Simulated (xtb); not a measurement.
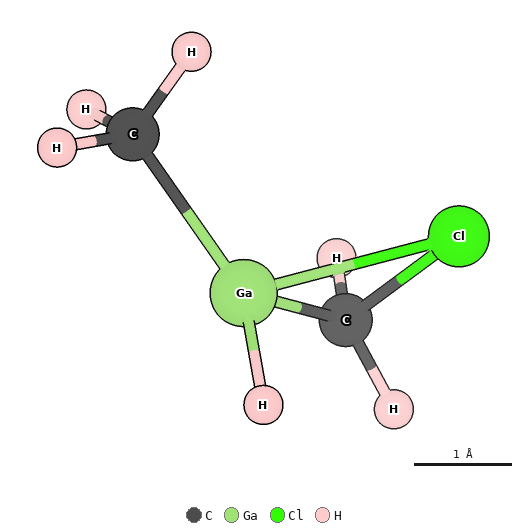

Fig. 1: The input geometry (ball-and-stick view, seen at a tilt). Sticks mark near contacts. Bond lengths as drawn: Cl–Ga 2.38 Å, C–Cl 1.84 Å, C–Ga 2.02 Å, C–H 1.09 Å and Ga–H 1.56 Å.

# Run report: C2H6ClGa, calculation of the molecule and its ions

System: C2H6ClGa.
Method: GFN1-xTB, ALPB solvent dioxane (xtb 6.7.1).

The geometry was optimised with GFN2-xTB.

### Input (geo.gen)
```
10 C
 C Ga Cl H
   1  1     -1.01863600      1.43581000     -0.07623700
   2  2      0.57427400      0.24694300     -0.43934600
   3  1      0.87925500     -1.43070100      0.65284300
   4  3     -0.09762900     -2.00569400     -0.79735400
   5  4     -0.87688700      2.45552800     -0.44204500
   6  4     -1.20705600      1.48288100      1.00086600
   7  4     -1.91718300      1.03133000     -0.55068400
   8  4      1.67279900      0.45598300     -1.52893400
   9  4      1.78915000     -2.03079600      0.65381200
  10  4      0.28501300     -1.69238500      1.53007900
```

### File detailed.inp
```
$chrg 0
$spin 0
$end
```

Machine: 1 thread of Intel Xeon (Granite Rapids), 128 GiB of memory available, shared host.

Launch command:
```bash
xtb geo.gen --alpb dioxane --vipea --gfn 2 --acc 0.001 -I detailed.inp --dipole --parallel 1 > xtb.out
```

### The program's output
```
* xtb version 6.7.1
   ID    Z sym.   atoms
    1    6 C      1, 3
    2   31 Ga     2
    3   17 Cl     4
    4    1 H      5-10

           -------------------------------------------------
          |                Calculation Setup                |
           -------------------------------------------------

          program call               : xtb geo.gen --alpb dioxane --vipea --gfn 2 --acc 0.001 -I detailed.inp --dipole --parallel 1
          coordinate file            : geo.gen
          omp threads                :                     1

           -------------------------------------------------
          |                 G F N 1 - x T B                 |
           -------------------------------------------------

      * Hamiltonian:
        H0-scaling (s, p, d)           1.850000    2.250000    2.000000
        zeta-weighting                 0.000000
      * Dispersion:
        s8                             2.400000
        a1                             0.630000
        a2                             5.000000
        s9                             0.000000
      * Repulsion:
        kExp                           1.500000
        rExp                           1.000000
      * Coulomb:
        alpha                          2.000000
        third order                    atomic
        anisotropic                    false
      * Halogen bond correction:
        rad-scale                      1.300000
        damping                        0.440000

      * Solvation model:               ALPB
        Solvent                        dioxane
        Parameter file                 internal GFN1-xTB/ALPB
        Dielectric constant                2.2099E+00
        Reference state                gsolv [1 M gas/solution]
        Free energy shift                  2.6303E-03 Eh       1.6505E+00 kcal/mol
        Temperature                        2.9815E+02 K
        Density                            1.0300E+00 kg/L
        Solvent mass                       8.8110E+01 g/mol
        Interaction kernel             P16
        Born radius scaling (c1)           1.0935E+00
        Born radii integrator          GBOBC
        Born offset                        0.0000E+00 a0       0.0000E+00 AA
        H-bond correction              true
        Ion screening                  false
        Surface tension                    1.0000E-05 Eh       1.5569E+01 dyn/cm
        Grid points                               230 per atom

          ...................................................
          :                      SETUP                      :
          :.................................................:
          :  # basis functions                  40          :
          :  # atomic orbitals                  38          :
          :  # shells                           22          :
          :  # electrons                        24          :
          :  # halogen bonds                     0          :
          :  max. iterations                   250          :
          :  Hamiltonian                  GFN1-xTB          :
          :  restarted?                      false          :
          :  GBSA solvation                   true          :
          :  PC potential                    false          :
          :  electronic temp.          300.0000000     K    :
          :  accuracy                    0.0010000          :
          :  -> integral cutoff          0.5500000E+02      :
          :  -> integral neglect         0.1000000E-10      :
          :  -> SCF convergence          0.1000000E-08 Eh   :
          :  -> wf. convergence          0.2000000E-07 e    :
          :  Broyden damping             0.4000000          :
          :  net charge                          0          :
          :  unpaired electrons                  0          :
          ...................................................

 iter      E             dE          RMSdq      gap      omega  full diag
   1    -13.1028960 -0.131029E+02  0.688E+00    5.38       0.0  T
   2    -13.1119152 -0.901923E-02  0.420E+00    5.29       1.0  T
   3    -13.1124381 -0.522847E-03  0.342E-01    5.18       1.0  T
   4    -13.1126674 -0.229316E-03  0.756E-02    5.18       1.0  T
   5    -13.1126802 -0.127813E-04  0.141E-02    5.19       2.3  T
   6    -13.1126805 -0.347913E-06  0.307E-03    5.19      10.3  T
   7    -13.1126806 -0.271502E-07  0.658E-04    5.19      48.0  T
   8    -13.1126806 -0.616270E-09  0.160E-04    5.19     197.3  T
   9    -13.1126806 -0.140249E-09  0.166E-05    5.19    1907.7  T
  10    -13.1126806 -0.738964E-12  0.653E-06    5.19    4842.0  T
  11    -13.1126806 -0.115463E-12  0.154E-06    5.19   20517.9  T
  12    -13.1126806 -0.159872E-13  0.592E-08    5.19  100000.0  T
  13    -13.1126806 -0.124345E-13  0.144E-08    5.19  100000.0  T

   *** convergence criteria satisfied after 13 iterations ***

         #    Occupation            Energy/Eh            Energy/eV
      -------------------------------------------------------------
         1        2.0000           -0.9308184             -25.3289
       ...           ...                  ...                  ...
         6        2.0000           -0.5135181             -13.9735
         7        2.0000           -0.5085534             -13.8384
         8        2.0000           -0.5081293             -13.8269
         9        2.0000           -0.4781644             -13.0115
        10        2.0000           -0.4627174             -12.5912
        11        2.0000           -0.4284760             -11.6594
        12        2.0000           -0.4092145             -11.1353 (HOMO)
        13                         -0.2183444              -5.9415 (LUMO)
        14                         -0.1792704              -4.8782
        15                         -0.1208382              -3.2882
        16                         -0.1169150              -3.1814
        17                         -0.1099319              -2.9914
       ...                                ...                  ...
        38                          0.9086392              24.7253
      -------------------------------------------------------------
                  HL-Gap            0.1908701 Eh            5.1938 eV
             Fermi-level           -0.3137795 Eh           -8.5384 eV

 SCC (total)                   0 d,  0 h,  0 min,  0.007 sec
 SCC setup                      ...        0 min,  0.000 sec (  2.346%)
 Dispersion                     ...        0 min,  0.000 sec (  0.286%)
 classical contributions        ...        0 min,  0.000 sec (  0.103%)
 integral evaluation            ...        0 min,  0.002 sec ( 23.771%)
 iterations                     ...        0 min,  0.002 sec ( 29.452%)
 molecular gradient             ...        0 min,  0.003 sec ( 43.020%)
 printout                       ...        0 min,  0.000 sec (  0.959%)

         :::::::::::::::::::::::::::::::::::::::::::::::::::::
         ::                     SUMMARY                     ::
         :::::::::::::::::::::::::::::::::::::::::::::::::::::
         :: total energy             -13.010673881649 Eh    ::
         :: total w/o Gsasa/hb       -13.006823780393 Eh    ::
         :: gradient norm              0.020404578240 Eh/a0 ::
         :: HOMO-LUMO gap              5.193839130779 eV    ::
         ::.................................................::
         :: SCC energy               -13.112680561942 Eh    ::
         :: -> electrostatic           0.003955199105 Eh    ::
         :: -> Gsolv                  -0.004693638762 Eh    ::
         ::    -> Gelec               -0.000843537506 Eh    ::
         ::    -> Gsasa               -0.006376280113 Eh    ::
         ::    -> Ghb                 -0.000104120600 Eh    ::
         ::    -> Gshift               0.002630299458 Eh    ::
         :: repulsion energy           0.105051359164 Eh    ::
         :: dispersion energy         -0.003044678871 Eh    ::
         :: halogen bond corr.         0.000000000000 Eh    ::
         :: add. restraining           0.000000000000 Eh    ::
         :: total charge              -0.000000000000 e     ::
         :::::::::::::::::::::::::::::::::::::::::::::::::::::

           -------------------------------------------------
          |        vertical delta SCC IP calculation        |
           -------------------------------------------------

 iter      E             dE          RMSdq      gap      omega  full diag
   1    -12.6246406 -0.126246E+02  0.169E+00    5.19       0.0  T
   2    -12.6049137  0.197269E-01  0.216E+00    4.87       1.0  T
   3    -12.6438748 -0.389611E-01  0.976E-01    5.22       1.0  T
   4    -12.6484595 -0.458466E-02  0.611E-01    5.10       1.0  T
   5    -12.6477123  0.747183E-03  0.524E-01    5.08       1.0  T
   6    -12.6505215 -0.280915E-02  0.149E-01    5.05       1.0  T
   7    -12.6507215 -0.200017E-03  0.132E-02    5.05       2.4  T
   8    -12.6507214  0.785796E-07  0.894E-03    5.05       3.5  T
   9    -12.6507203  0.113323E-05  0.111E-02    5.05       2.8  T
  10    -12.6507217 -0.143360E-05  0.471E-03    5.05       6.7  T
  11    -12.6507220 -0.301600E-06  0.488E-04    5.05      64.8  T
  12    -12.6507220 -0.985766E-09  0.329E-04    5.05      96.2  T
  13    -12.6507220 -0.148384E-08  0.737E-05    5.05     428.9  T
  14    -12.6507220 -0.662936E-10  0.213E-05    5.05    1482.5  T
  15    -12.6507220 -0.527400E-11  0.987E-06    5.05    3202.9  T
  16    -12.6507220 -0.139266E-11  0.141E-07    5.05  100000.0  T
  17    -12.6507220 -0.124345E-13  0.154E-08    5.05  100000.0  T
     SCC iter.                  ...        0 min,  0.002 sec
     gradient                   ...        0 min,  0.003 sec
------------------------------------------------------------------------
empirical IP shift (eV):    4.8455
delta SCC IP (eV):    7.7250
------------------------------------------------------------------------
           -------------------------------------------------
          |        vertical delta SCC EA calculation        |
           -------------------------------------------------

 iter      E             dE          RMSdq      gap      omega  full diag
   1    -13.2160694 -0.132161E+02  0.277E+00    1.43       0.0  T
   2    -13.2625907 -0.465213E-01  0.140E+00    0.08       1.0  T
   3    -13.2628074 -0.216665E-03  0.934E-01    0.18       1.0  T
   4    -13.2241773  0.386301E-01  0.153E+00    0.18       1.0  T
   5    -13.2598184 -0.356410E-01  0.681E-01    0.41       1.0  T
   6    -13.2609516 -0.113323E-02  0.568E-01    0.35       1.0  T
   7    -13.2640663 -0.311471E-02  0.324E-01    0.19       1.0  T
   8    -13.2655295 -0.146325E-02  0.153E-01    0.13       1.0  T
   9    -13.2658617 -0.332184E-03  0.444E-02    0.09       1.0  T
  10    -13.2658833 -0.215618E-04  0.325E-02    0.09       1.0  T
  11    -13.2659037 -0.204038E-04  0.634E-03    0.10       5.0  T
  12    -13.2659034  0.269639E-06  0.625E-03    0.10       5.1  T
  13    -13.2659039 -0.478474E-06  0.288E-03    0.10      11.0  T
  14    -13.2659041 -0.180483E-06  0.101E-04    0.10     311.8  T
  15    -13.2659041  0.107139E-08  0.235E-04    0.10     134.7  T
  16    -13.2659041 -0.587619E-09  0.154E-04    0.10     205.7  T
  17    -13.2659041 -0.502554E-09  0.242E-06    0.10   13073.2  T
  18    -13.2659041  0.175859E-11  0.940E-06    0.10    3365.4  T
  19    -13.2659041 -0.175326E-11  0.344E-07    0.10   91853.7  T
  20    -13.2659041 -0.248690E-13  0.154E-07    0.10  100000.0  T
  21    -13.2659041  0.124345E-13  0.127E-07    0.10  100000.0  T
     SCC iter.                  ...        0 min,  0.004 sec
     gradient                   ...        0 min,  0.003 sec
------------------------------------------------------------------------
empirical EA shift (eV):    4.8455
delta SCC EA (eV):   -0.6761
------------------------------------------------------------------------
           -------------------------------------------------
          |                Property Printout                |
           -------------------------------------------------

    * Orbital Energies and Occupations

         #    Occupation            Energy/Eh            Energy/eV
      -------------------------------------------------------------
         1        2.0000           -0.7922322             -21.5577
         2        2.0000           -0.5409438             -14.7198
         3        2.0000           -0.5096954             -13.8695
         4        2.0000           -0.4715435             -12.8314
         5        2.0000           -0.4387760             -11.9397
         6        2.0000           -0.4352322             -11.8433
         7        2.0000           -0.4272396             -11.6258
         8        2.0000           -0.4111253             -11.1873
         9        2.0000           -0.3895995             -10.6015
        10        2.0000           -0.3635843              -9.8936
        11        2.0000           -0.3515011              -9.5648
        12        2.0000           -0.3051475              -8.3035
        13        0.8734           -0.0979766              -2.6661 (HOMO)
        14        0.1266           -0.0943072              -2.5662 (LUMO)
        15                         -0.0464847              -1.2649
        16                         -0.0380632              -1.0358
        17                         -0.0243860              -0.6636
        18                         -0.0216814              -0.5900
        19                          0.0019955               0.0543
        20                          0.0153185               0.4168
        21                          0.0265769               0.7232
        22                          0.0549645               1.4957
        23                          0.0830716               2.2605
        24                          0.0861907               2.3454
       ...                                ...                  ...
        38                          0.9840768              26.7781
      -------------------------------------------------------------
                  HL-Gap            0.0036695 Eh            0.0999 eV
             Fermi-level           -0.1488520 Eh           -4.0505 eV

  Mulliken/CM5 charges         n(s)   n(p)   n(d)
     1C    -0.21697 -0.35340   1.012  3.205  0.000
     2Ga   -0.02071 -0.10990   1.301  1.379  0.340
     3C    -0.19620 -0.28643   1.058  3.138  0.000
     4Cl   -0.35537 -0.35861   1.896  5.293  0.166
     5H    -0.00043  0.05088   1.000  0.000  0.000
     6H     0.00787  0.05947   0.992  0.000  0.000
     7H     0.01721  0.06888   0.983  0.000  0.000
     8H    -0.16882 -0.11231   1.169  0.000  0.000
     9H    -0.03122  0.02276   1.031  0.000  0.000
    10H    -0.03536  0.01867   1.035  0.000  0.000

Wiberg/Mayer (AO) data.
largest (>0.10) Wiberg bond orders for each atom

 ---------------------------------------------------------------------------
     #   Z sym  total        # sym  WBO       # sym  WBO       # sym  WBO
 ---------------------------------------------------------------------------
     1   6 C    3.874 --     5 H    0.959     6 H    0.953     7 H    0.950
                             2 Ga   0.866
     2  31 Ga   3.460 --     3 C    0.873     1 C    0.866     8 H    0.844
                             4 Cl   0.692
     3   6 C    3.585 --    10 H    0.981     9 H    0.980     2 Ga   0.873
                             4 Cl   0.625
     4  17 Cl   1.406 --     2 Ga   0.692     3 C    0.625
     5   1 H    1.013 --     1 C    0.959
     6   1 H    1.018 --     1 C    0.953
     7   1 H    1.004 --     1 C    0.950
     8   1 H    0.963 --     2 Ga   0.844
     9   1 H    1.048 --     3 C    0.980
    10   1 H    1.054 --     3 C    0.981
 ---------------------------------------------------------------------------

Topologies differ in total number of bonds
Writing topology from bond orders to xtbtopo.mol

 dipole moment from electron density (au)
     X       Y       Z
  -0.7474   1.8941   0.9440  total (Debye):    5.705

           -------------------------------------------------
          | TOTAL ENERGY              -13.163897406207 Eh   |
          | GRADIENT NORM               0.192480408742 Eh/α |
          | HOMO-LUMO GAP               0.099851749087 eV   |
           -------------------------------------------------

------------------------------------------------------------------------
------------------------------------------------------------------------
 total:
 *  cpu-time:     0 d,  0 h,  0 min,  0.029 sec
 * ratio c/w:     1.000 speedup
 SCF:
 *  cpu-time:     0 d,  0 h,  0 min,  0.024 sec
 * ratio c/w:     1.000 speedup
```

### Summary

```json
{"quantity": "outcome", "value": "converged"}
{"quantity": "electrons treated", "value": "24"}
{"quantity": "total energy", "value": "−13.010674 hartree"}
{"quantity": "dispersion energy", "value": "−0.003045 hartree"}
{"quantity": "solvation energy", "value": "−0.004694 hartree"}
{"quantity": "basis functions", "value": "40"}
{"quantity": "peak memory", "value": "0.07 GiB"}
```

### Notes

Settings noted for this run: method = gfn2-xtb; task = vipea; x = {"accuracy": 0.001}; geo = {"prev": 1}; partner = base; sm = ALPB; solvent = dioxane.
